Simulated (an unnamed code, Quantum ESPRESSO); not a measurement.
# Work function of Ti(0001), 6 layers, part 3 of 6

Wanted: work functions and the surface dipole of Ti(0001), 6 layers at several levels, with their cost.

Quantum ESPRESSO 7.5; plane-wave DFT, PBE, GBRV ultrasoft pseudopotentials; cross-check by the unnamed code with PAW datasets.

So far. Step 5 (Planar and running averages): Where the running mean is not flat inside, average.x's window, rounded to the grid, doesn't match the spacings there. Step 6 (Density by pp.x): The density integrates to 72.000 electrons, as the 72 of the input ask.

## Step 7: Projected density of states

Projections on atomic orbitals tell which layers and orbitals hold the states near the zero of energy.

The input, pdos.in:

```
&projwfc
  prefix = 'scf'
  outdir = './out'
  filpdos = 'pdos'
  Emin = -3.396
  Emax = 8.604
  DeltaE = 0.1
  ngauss = 0
  degauss = 0.01
/
```

Run with:

```bash
$ OMP_NUM_THREADS=1 mpirun -n 4 projwfc.x -in pdos.in > pdos.out
```

What it wrote:

```text
[banner, memory and clock lines left out]
Program PROJWFC v.7.5 starts

          URL

     ./out/scf.save/

     IMPORTANT: XC functional enforced from input :
     Exchange-correlation= PBE
                           (   1   4   3   4   0   0   0)
     Any further DFT definition will be discarded
     Please, verify this is what you really want

     Check: negative core charge=   -0.000005

     negative rho (up, down):  9.721E-03 0.000E+00

     Gaussian broadening (read from input): ngauss,degauss=   0    0.010000

     Calling projwave ....
     one sub-group per band group will be used

     linear algebra parallelized on   4 procs

  Problem Sizes
  natomwfc =           60
  nx       =           30
  nbnd     =           43
  nkstot   =           19
  npwx     =         1548
  nkb      =          108

     Atomic states used for projection
     (read from pseudopotential files):

     state #   1: atom   1 (Ti ), wfc  1 (l=0 m= 1)
     state #   2: atom   1 (Ti ), wfc  2 (l=1 m= 1)
     state #   3: atom   1 (Ti ), wfc  2 (l=1 m= 2)
     state #   4: atom   1 (Ti ), wfc  2 (l=1 m= 3)
     state #   5: atom   1 (Ti ), wfc  3 (l=0 m= 1)
     state #   6: atom   1 (Ti ), wfc  4 (l=2 m= 1)
     state #   7: atom   1 (Ti ), wfc  4 (l=2 m= 2)
     state #   8: atom   1 (Ti ), wfc  4 (l=2 m= 3)
     state #   9: atom   1 (Ti ), wfc  4 (l=2 m= 4)
     state #  10: atom   1 (Ti ), wfc  4 (l=2 m= 5)
     state #  11: atom   2 (Ti ), wfc  1 (l=0 m= 1)
     state #  12: atom   2 (Ti ), wfc  2 (l=1 m= 1)
     state #  13: atom   2 (Ti ), wfc  2 (l=1 m= 2)
     state #  14: atom   2 (Ti ), wfc  2 (l=1 m= 3)
     state #  15: atom   2 (Ti ), wfc  3 (l=0 m= 1)
     state #  16: atom   2 (Ti ), wfc  4 (l=2 m= 1)
     state #  17: atom   2 (Ti ), wfc  4 (l=2 m= 2)
     state #  18: atom   2 (Ti ), wfc  4 (l=2 m= 3)
     state #  19: atom   2 (Ti ), wfc  4 (l=2 m= 4)
     state #  20: atom   2 (Ti ), wfc  4 (l=2 m= 5)
     state #  21: atom   3 (Ti ), wfc  1 (l=0 m= 1)
     state #  22: atom   3 (Ti ), wfc  2 (l=1 m= 1)
     state #  23: atom   3 (Ti ), wfc  2 (l=1 m= 2)
     state #  24: atom   3 (Ti ), wfc  2 (l=1 m= 3)
     state #  25: atom   3 (Ti ), wfc  3 (l=0 m= 1)
     state #  26: atom   3 (Ti ), wfc  4 (l=2 m= 1)
     state #  27: atom   3 (Ti ), wfc  4 (l=2 m= 2)
     state #  28: atom   3 (Ti ), wfc  4 (l=2 m= 3)
     state #  29: atom   3 (Ti ), wfc  4 (l=2 m= 4)
     state #  30: atom   3 (Ti ), wfc  4 (l=2 m= 5)
     state #  31: atom   4 (Ti ), wfc  1 (l=0 m= 1)
     state #  32: atom   4 (Ti ), wfc  2 (l=1 m= 1)
     state #  33: atom   4 (Ti ), wfc  2 (l=1 m= 2)
     state #  34: atom   4 (Ti ), wfc  2 (l=1 m= 3)
     state #  35: atom   4 (Ti ), wfc  3 (l=0 m= 1)
     state #  36: atom   4 (Ti ), wfc  4 (l=2 m= 1)
     state #  37: atom   4 (Ti ), wfc  4 (l=2 m= 2)
     state #  38: atom   4 (Ti ), wfc  4 (l=2 m= 3)
     state #  39: atom   4 (Ti ), wfc  4 (l=2 m= 4)
     state #  40: atom   4 (Ti ), wfc  4 (l=2 m= 5)
     state #  41: atom   5 (Ti ), wfc  1 (l=0 m= 1)
     state #  42: atom   5 (Ti ), wfc  2 (l=1 m= 1)
     state #  43: atom   5 (Ti ), wfc  2 (l=1 m= 2)
     state #  44: atom   5 (Ti ), wfc  2 (l=1 m= 3)
     state #  45: atom   5 (Ti ), wfc  3 (l=0 m= 1)
     state #  46: atom   5 (Ti ), wfc  4 (l=2 m= 1)
     state #  47: atom   5 (Ti ), wfc  4 (l=2 m= 2)
     state #  48: atom   5 (Ti ), wfc  4 (l=2 m= 3)
     state #  49: atom   5 (Ti ), wfc  4 (l=2 m= 4)
     state #  50: atom   5 (Ti ), wfc  4 (l=2 m= 5)
     state #  51: atom   6 (Ti ), wfc  1 (l=0 m= 1)
     state #  52: atom   6 (Ti ), wfc  2 (l=1 m= 1)
     state #  53: atom   6 (Ti ), wfc  2 (l=1 m= 2)
     state #  54: atom   6 (Ti ), wfc  2 (l=1 m= 3)
     state #  55: atom   6 (Ti ), wfc  3 (l=0 m= 1)
     state #  56: atom   6 (Ti ), wfc  4 (l=2 m= 1)
     state #  57: atom   6 (Ti ), wfc  4 (l=2 m= 2)
     state #  58: atom   6 (Ti ), wfc  4 (l=2 m= 3)
     state #  59: atom   6 (Ti ), wfc  4 (l=2 m= 4)
     state #  60: atom   6 (Ti ), wfc  4 (l=2 m= 5)

[... projections of each state ...]
Lowdin Charges:

     Atom #   1: total charge =  11.6904, s =  3.0907,
     Atom #   1: total charge =  11.6904, p =  5.9882, pz=  1.9958, px=  1.9962, py=  1.9962,
     Atom #   1: total charge =  11.6904, d =  2.6114, dz2=  0.5012, dxz=  0.4926, dyz=  0.4926, dx2-y2=  0.5625, dxy=  0.5625,
     Atom #   2: total charge =  11.6556, s =  3.0337,
     Atom #   2: total charge =  11.6556, p =  5.9895, pz=  1.9957, px=  1.9969, py=  1.9969,
     Atom #   2: total charge =  11.6556, d =  2.6324, dz2=  0.5847, dxz=  0.4882, dyz=  0.4882, dx2-y2=  0.5356, dxy=  0.5356,
     Atom #   3: total charge =  11.6574, s =  3.0489,
     Atom #   3: total charge =  11.6574, p =  5.9901, pz=  1.9963, px=  1.9969, py=  1.9969,
     Atom #   3: total charge =  11.6574, d =  2.6183, dz2=  0.5883, dxz=  0.4519, dyz=  0.4519, dx2-y2=  0.5631, dxy=  0.5631,
     Atom #   4: total charge =  11.6574, s =  3.0489,
     Atom #   4: total charge =  11.6574, p =  5.9901, pz=  1.9963, px=  1.9969, py=  1.9969,
     Atom #   4: total charge =  11.6574, d =  2.6183, dz2=  0.5883, dxz=  0.4519, dyz=  0.4519, dx2-y2=  0.5631, dxy=  0.5631,
     Atom #   5: total charge =  11.6556, s =  3.0337,
     Atom #   5: total charge =  11.6556, p =  5.9895, pz=  1.9957, px=  1.9969, py=  1.9969,
     Atom #   5: total charge =  11.6556, d =  2.6324, dz2=  0.5847, dxz=  0.4882, dyz=  0.4882, dx2-y2=  0.5356, dxy=  0.5356,
     Atom #   6: total charge =  11.6904, s =  3.0907,
     Atom #   6: total charge =  11.6904, p =  5.9882, pz=  1.9958, px=  1.9962, py=  1.9962,
     Atom #   6: total charge =  11.6904, d =  2.6114, dz2=  0.5012, dxz=  0.4926, dyz=  0.4926, dx2-y2=  0.5625, dxy=  0.5625,
     Spilling Parameter:   0.0277
```

Read from the output:

```
spilling of the projection : 0.0277
```

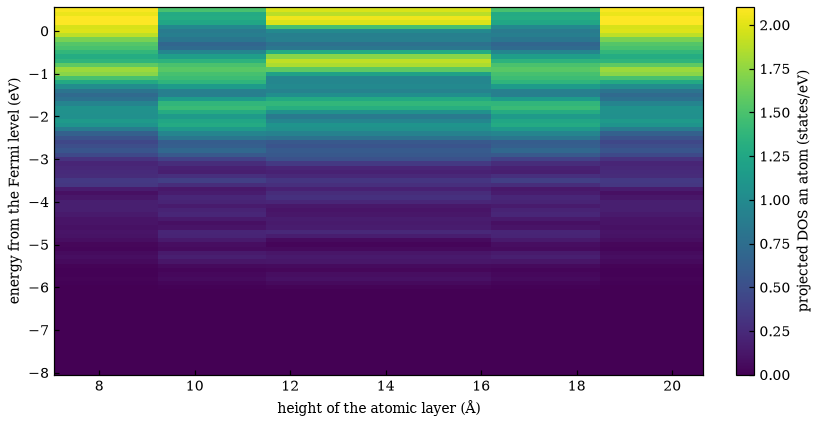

Projected DOS an atom over height of the atomic layer and energy from the Fermi level. Columns are the atomic layers from the bottom up.

The atomic orbitals miss 2.8 % of the occupied states, so charges and projections are rough.

## Step 8: Ground state: open boundaries by the effective screening medium

Open boundaries by another road: assume_isolated = 'esm' with bc1, the slab centred on z = 0.

The input, esm.in:

```
&control
  prefix = 'esm'
  outdir = './out'
  pseudo_dir = './pseudo'
  calculation = 'scf'
  tprnfor = .true.
/
&system
  ibrav = 0
  nat = 6
  ntyp = 1
  ecutwfc = 40
  ecutrho = 200
  occupations = 'smearing'
  smearing = 'mv'
  degauss = 0.02
  assume_isolated = 'esm'
  esm_bc = 'bc1'
/
&electrons
  conv_thr = 1e-07
  mixing_beta = 0.4
  electron_maxstep = 120
  mixing_mode = 'local-TF'
/
ATOMIC_SPECIES
  Ti  47.8670  ti_pbe_v1.4.uspp.F.UPF
CELL_PARAMETERS angstrom
  2.95000000000000 0.00000000000000 0.00000000000000
  1.47500000000000 2.55477494116409 0.00000000000000
  0.00000000000000 0.00000000000000 27.71150000000000
ATOMIC_POSITIONS crystal
  Ti  0.666666666700 0.666666666700 -0.206089840800
  Ti  0.000000000000 0.000000000000 -0.127928220700
  Ti  0.666666666700 0.666666666700 -0.042262237700
  Ti  0.000000000000 0.000000000000 0.042262237700
  Ti  0.666666666700 0.666666666700 0.127928220700
  Ti  0.000000000000 0.000000000000 0.206089840800
K_POINTS automatic
  12 12 1 0 0 0
```

Run with:

```bash
$ OMP_NUM_THREADS=1 mpirun -n 4 pw.x -nk 4 -in esm.in > esm.out
```

What it wrote:

```text
[banner, memory and clock lines left out]
Program PWSCF v.7.5 starts
[citation notice left out]

[...]
Message from routine setup:
[...]
bravais-lattice index     =            0
     lattice parameter (alat)  =       5.5747  a.u.
     unit-cell volume          =    1409.3904 (a.u.)^3
     number of atoms/cell      =            6
     number of atomic types    =            1
     number of electrons       =        72.00
     number of Kohn-Sham states=           43
     kinetic-energy cutoff     =      40.0000  Ry
     charge density cutoff     =     200.0000  Ry
     scf convergence threshold =      1.0E-07
     mixing beta               =       0.4000
     number of iterations used =            8  local-TF  mixing
     Exchange-correlation=  SLA  PW   PBX  PBC
                           (   1   4   3   4   0   0   0)

     Effective Screening Medium Method
     Boundary Conditions: Vacuum-Slab-Vacuum
     total charge in unit cell        =   0.0000
     grid points for fit at edges     =        4

[...]
PseudoPot. # 1 for Ti read from file:
     ./pseudo/ti_pbe_v1.4.uspp.F.UPF
     Pseudo is Ultrasoft + core correction, Zval = 12.0
     Generated by new atomic code, or converted to UPF format
     Using radial grid of  851 points,  6 beta functions with:
                l(1) =   0
                l(2) =   0
                l(3) =   1
                l(4) =   1
                l(5) =   2
                l(6) =   2
     Q(r) pseudized with  6 coefficients,  rinner =    1.000   1.000   1.000
                                                       1.000   1.000

     atomic species   valence    mass     pseudopotential
     Ti               12.00    47.86700     Ti( 1.00)

     12 Sym. Ops., with inversion, found ( 6 have fractional translation)

[...]
number of k points=    19  Marzari-Vanderbilt smearing, width (Ry)=  0.0200
[...]
Dense  grid:    67483 G-vectors     FFT dimensions: (  27,  27, 240)

     Smooth grid:    48271 G-vectors     FFT dimensions: (  24,  24, 216)

     Check: negative core charge=   -0.000005

     Initial potential from superposition of free atoms

     starting charge      65.9997, renormalised to      72.0000

     negative rho (up, down):  1.468E-02 0.000E+00
     Starting wfcs are   60 randomized atomic wfcs

     Self-consistent Calculation

     iteration #  1     ecut=    40.00 Ry     beta= 0.40
     Davidson diagonalization with overlap
     ethr =  1.00E-02,  avg # of iterations =  6.5

     negative rho (up, down):  1.322E-02 0.000E+00

     total energy              =    -715.47195858 Ry
     estimated scf accuracy    <       2.78706343 Ry

     iteration #  2     ecut=    40.00 Ry     beta= 0.40
[...]
negative rho (up, down):  1.155E-02 0.000E+00

[...]
total energy              =    -714.78385361 Ry
     estimated scf accuracy    <       1.46751376 Ry

     iteration #  3     ecut=    40.00 Ry     beta= 0.40
[...]
negative rho (up, down):  1.116E-02 0.000E+00

[...]
total energy              =    -715.23637390 Ry
     estimated scf accuracy    <       0.12779157 Ry

     iteration #  4     ecut=    40.00 Ry     beta= 0.40
[...]
c_bands:  2 eigenvalues not converged
     c_bands:  5 eigenvalues not converged
     c_bands:  3 eigenvalues not converged
     c_bands:  1 eigenvalues not converged
[...]
negative rho (up, down):  1.187E-02 0.000E+00

[...]
total energy              =    -715.36515115 Ry
     estimated scf accuracy    <       0.14244452 Ry

     iteration #  5     ecut=    40.00 Ry     beta= 0.40
[...]
c_bands:  1 eigenvalues not converged
     c_bands:  1 eigenvalues not converged
[...]
negative rho (up, down):  1.760E-02 0.000E+00

[...]
total energy              =    -715.37416136 Ry
     estimated scf accuracy    <       0.10223849 Ry

     iteration #  6     ecut=    40.00 Ry     beta= 0.40
[...]
negative rho (up, down):  2.803E-02 0.000E+00

[...]
total energy              =    -715.34115554 Ry
     estimated scf accuracy    <       0.09895015 Ry

[...]
iteration # 19     ecut=    40.00 Ry     beta= 0.40
[...]
c_bands:  1 eigenvalues not converged
     c_bands:  5 eigenvalues not converged
     c_bands:  1 eigenvalues not converged
[...]
negative rho (up, down):  9.791E-03 0.000E+00

[...]
total energy              =    -715.36840221 Ry
     estimated scf accuracy    <       0.00000801 Ry

     iteration # 20     ecut=    40.00 Ry     beta= 0.40
[...]
negative rho (up, down):  9.758E-03 0.000E+00

[...]
total energy              =    -715.36849604 Ry
     estimated scf accuracy    <       0.00000245 Ry

     iteration # 21     ecut=    40.00 Ry     beta= 0.40
[...]
c_bands:  2 eigenvalues not converged
[...]
negative rho (up, down):  9.744E-03 0.000E+00

[...]
total energy              =    -715.36851978 Ry
     estimated scf accuracy    <       0.00000047 Ry

     iteration # 22     ecut=    40.00 Ry     beta= 0.40
[...]
c_bands:  1 eigenvalues not converged
     c_bands:  1 eigenvalues not converged
[...]
negative rho (up, down):  9.721E-03 0.000E+00

[...]
End of self-consistent calculation

          k = 0.0000 0.0000 0.0000 (  6093 PWs)   bands (ev):

   -61.2981 -61.2978 -61.2249 -61.1652 -61.0740 -61.0702 -37.8322 -37.7949
   -37.6642 -37.4249 -37.2705 -37.2705 -37.2704 -37.2704 -37.2033 -37.1923
   -37.1923 -37.1477 -37.1477 -37.1441 -37.0804 -37.0804 -37.0776 -37.0776
   -10.3671  -9.8632  -9.0792  -8.1901  -7.4965  -7.1335  -4.6233  -4.6002
    -4.0953  -4.0924  -3.7991  -3.7958  -3.7888  -3.7886  -3.7646  -3.7016
    -3.7013  -3.6935  -3.6931

          k = 0.0000 0.0962 0.0000 (  6073 PWs)   bands (ev):

   -61.2926 -61.2923 -61.2193 -61.1612 -61.0705 -61.0670 -37.8197 -37.7858
   -37.6611 -37.4346 -37.3124 -37.3021 -37.2788 -37.2786 -37.2198 -37.2114
   -37.2010 -37.1588 -37.1539 -37.1442 -37.1047 -37.1042 -37.0859 -37.0826
   -10.1771  -9.6785  -8.9023  -8.0205  -7.3305  -6.9765  -4.7033  -4.6816
    -4.2814  -4.1943  -4.0856  -3.9049  -3.8846  -3.7036  -3.6946  -3.6769
    -3.6687  -3.6176  -3.5629

[...]
the Fermi energy is    -4.4104 ev

!    total energy              =    -715.36853698 Ry
     estimated scf accuracy    <       0.00000009 Ry
     smearing contrib. (-TS)   =      -0.00257723 Ry
     internal energy E=F+TS    =    -715.36595974 Ry

     The total energy is F=E-TS. E is the sum of the following terms:
     one-electron contribution =   20656.48097611 Ry
     hartree contribution      =  -10351.41739038 Ry
     xc contribution           =    -108.10039768 Ry
     ewald contribution        =  -10912.32914780 Ry

     convergence has been achieved in  22 iterations

     negative rho (up, down):  9.721E-03 0.000E+00

     Forces acting on atoms (cartesian axes, Ry/au):

     atom    1 type  1   force =    -0.00000000   -0.00000000    0.00056342
     atom    2 type  1   force =     0.00000000    0.00000000   -0.00075075
     atom    3 type  1   force =     0.00000000    0.00000000    0.00729063
     atom    4 type  1   force =     0.00000000    0.00000000   -0.00729063
     atom    5 type  1   force =     0.00000000    0.00000000    0.00075075
     atom    6 type  1   force =     0.00000000    0.00000000   -0.00056342

     Total force =     0.010396     Total SCF correction =     0.001566
     SCF correction compared to forces is large: reduce conv_thr to get better values

[...]
```

This step gave:

| Item | Value |
| --- | --- |
| free energy | -9733.0848 eV |
| Fermi energy | -4.410 eV |
| vacuum line at the lower end of the cell, over the Fermi level | 4.410 eV |
| vacuum line at the upper end of the cell, over the Fermi level | 4.410 eV |

The potential energy, planar mean oscillates, so the rows of the table below give means over windows of 2.31 Å about each position, cut where the curve ends. Its maxima inside the range that stand out by 2 % of the span (Å: eV): -4.6: -1.36, -2.3: -0.274, 0.0: -0.422, 2.3: -0.274, 4.6: -1.36. Its minima: -5.8: -19.4, -3.6: -19.3, -1.1: -19.3, 1.1: -19.3, 3.6: -19.3, 5.8: -19.4.

Electrostatic potential energy of an electron; zero at the Fermi level. Table of potential energy, planar mean by z; means over each step:

```
 z (Å)  potential energy, planar mean (eV)
-12.71                                4.41
-10.39                                4.41
 -8.08                                3.70
 -5.77                               -9.00
 -3.46                               -8.86
 -1.15                               -8.82
  1.16                               -8.82
  3.47                               -8.86
  5.78                               -9.00
  8.09                                3.70
 10.40                                4.41
 12.71                                4.41
```

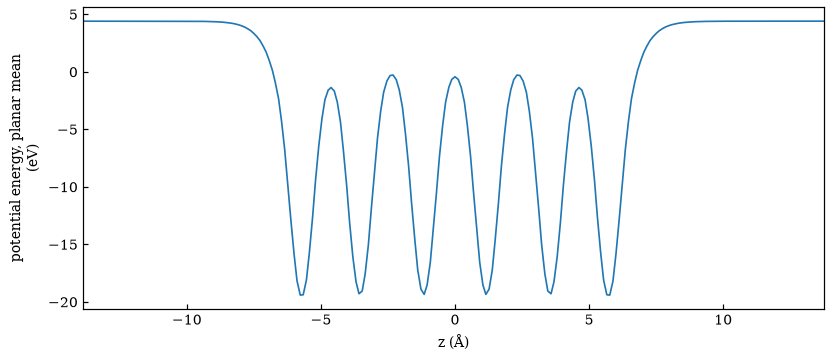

Potential energy, planar mean against z.

The vacuum levels are read from the outermost 0.7 Å of the cell on either side.

The run needed 22 iterations to bring the estimated error under 1e-07 Ry; the largest force on any atom, held or free, is 0.19 eV/Å.

The upper level is 4.410 eV against 4.412 eV from the periodic run.

(Continued in part 4 of 6.)

[Logs are printed without paths, hosts, clocks, repeated set-up lines and the standing remarks that a program may print on its own settings, such as how far it seeks lower states.]

[Hosts, paths, dates, database ids (printed as entryN), source tags and the programs' standing remarks are cut or masked in the printed files.]

[Maps of the electrostatic potential energy from the unnamed code leave out the sawtooth potential of an applied field or a dipole correction, so their vacuum need not be flat; planar profiles and work functions include it.]
